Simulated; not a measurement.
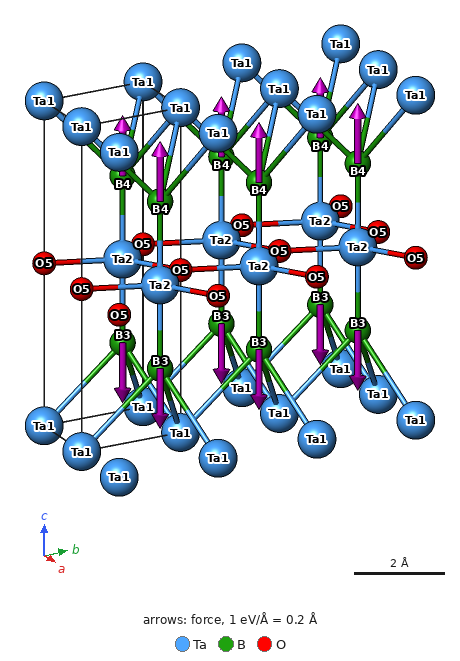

Starting geometry of solid Ta$_{2}$B$_{2}$O (a generated structure, set up in P-6m2) (coarse preliminary run) with the computed forces as purple arrows. The picture is a ball-and-stick view of the cell of the calculation, repeated 2 × 3 × 1 with one cell outlined, seen slightly off an axis.

All numbers below come from DFT PBE, scalar-relativistic, plane waves, PAW. (plane-wave cutoff 420 eV; k-point mesh 6 × 6 × 4; occupations gaussian; smearing width 0.1 eV; no spin polarisation; cell and atoms relaxed; force threshold 0.04 eV/Å; at most 70 steps)

### What follows when this structure is relaxed?

It isn't relaxed: the largest force vector, on B atoms, is 6.88 eV/Å. The atoms end up moving mostly along the starting forces (cosine between the two patterns 1.00). After 8 accepted moves (10 points after the start) the energy has fallen by 6.205 eV per cell of the calculation. The largest force component goes from 6.9 to 0.013 eV/Å. The pressure goes from 38.70 to 0.25 GPa. At 2 points the geometry stayed and the basis and grid were re-selected for the new cell (energy shift of 92.6 meV per cell of the calculation at most each time). The largest moves relative to the cell, 0.66 Å, are those of B3 and B4. B3 goes along −c. Ta and O stay in place. The volume changes by +8.5 %, with a = b 3.136 → 3.592 Å (+14.5 %), c 7.365 → 6.095 Å (−17.2 %). Some distances before and after: B3–B4 3.578 → 1.645 Å, Ta1–O5 3.682 → 3.047 Å, Ta1–Ta1 3.136 → 3.592 Å, Ta2–B3 1.893 → 2.225 Å. New near contacts form: B3–B4 (3.58 → 1.65 Å). Bond angles that change, for instance: Ta1–B3–Ta1 76.1° → 107.2°, B3–Ta1–B3 76.1° → 107.2°, Ta1–B3–Ta2 134.7° → 111.6°. The space group stays P-6m2 (No. 187).

The PBE cell relaxation behind this (5 atoms in its input) took 38 s of wall time on one thread of Arm Neoverse V2, with a peak memory of 0.36 GiB. The command was `dft run input.yaml --threads 1 --pin off --max-ram 2560MiB --backend cpu --events-out ev --progress --plain --runs-dir out`. The host was shared, so the time is rough. The program was a development build.
